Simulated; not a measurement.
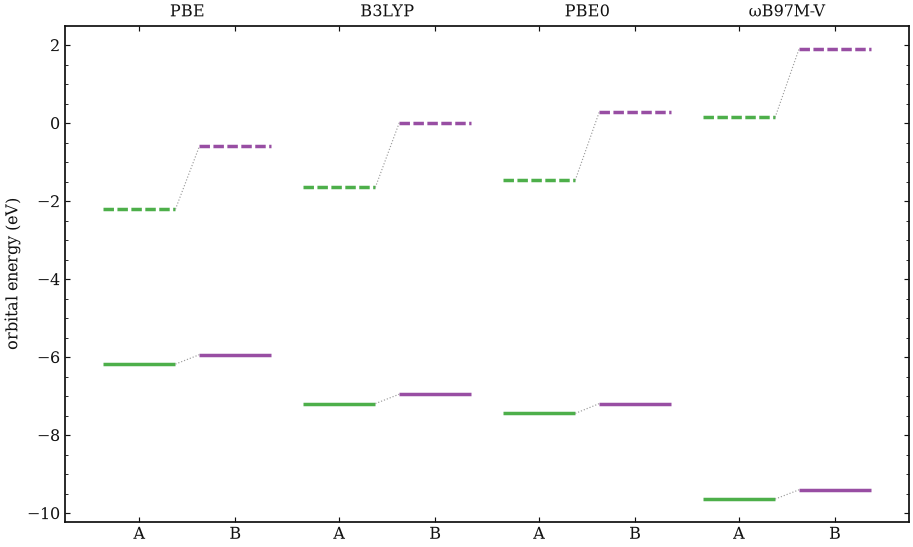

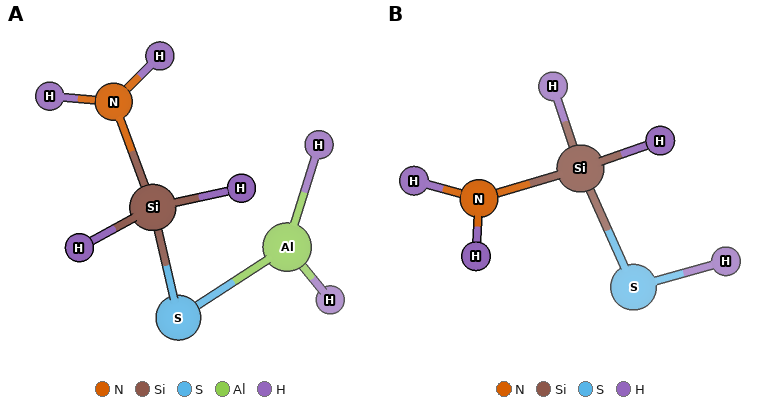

One change: A, AlSiNH₆S (SMILES N[SiH2][S][AlH2]), becomes B, SiNH₅S (SMILES N[SiH2]S). AlH₂ on S is replaced by H. HOMO (solid) and LUMO (dashed) computed in def2-TZVPP at PBE0-D4/def2-TZVP geometries, both minima by their frequencies, gas phase. Empty levels above zero depend strongly on the basis.

What does the change do to HOMO and LUMO?

Answer. PBE: the HOMO rises by 0.24 eV, the LUMO rises by 1.62 eV, and the separation goes from 3.97 to 5.34 eV. B3LYP: the HOMO rises by 0.24 eV, the LUMO rises by 1.66 eV, and the separation goes from 5.54 to 6.96 eV. PBE0: the HOMO rises by 0.25 eV, the LUMO rises by 1.75 eV, and the separation goes from 5.98 to 7.47 eV. ωB97M-V: the HOMO rises by 0.24 eV, the LUMO rises by 1.76 eV, and the separation goes from 9.78 to 11.31 eV.

Do the functionals agree on the effect?

Answer. They agree on the direction for both levels; the HOMO shift lies between 0.24 and 0.25 eV and the LUMO shift between 1.62 and 1.76 eV, while the separations themselves differ by up to 6.0 eV between functionals.

Note: one conformer of each flexible molecule.
